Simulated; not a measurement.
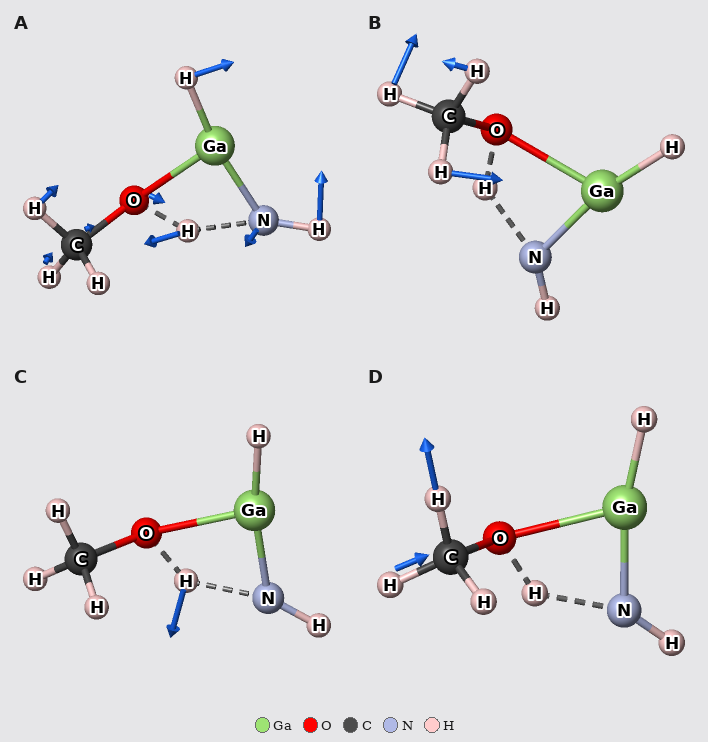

4 normal modes of one molecule or complex, as arrows. Broken sticks mark bonds that form or break. Harmonic vibrations computed with RKS PBE0-D4/def2-TZVP at a stationary point of the same level. It is a saddle point of order 1.

Question: Match the panels to the wavenumbers 657 cm⁻¹, 1503 cm⁻¹, 1985 cm⁻¹, 3119 cm⁻¹.

Answer: A: 657 cm⁻¹
B: 1503 cm⁻¹
C: 1985 cm⁻¹
D: 3119 cm⁻¹

The PBE0-D4/def2-TZVP vibrational analysis behind this (10 atoms in its input) took 78 s on 4 threads (processor not recorded). The program was a development build.
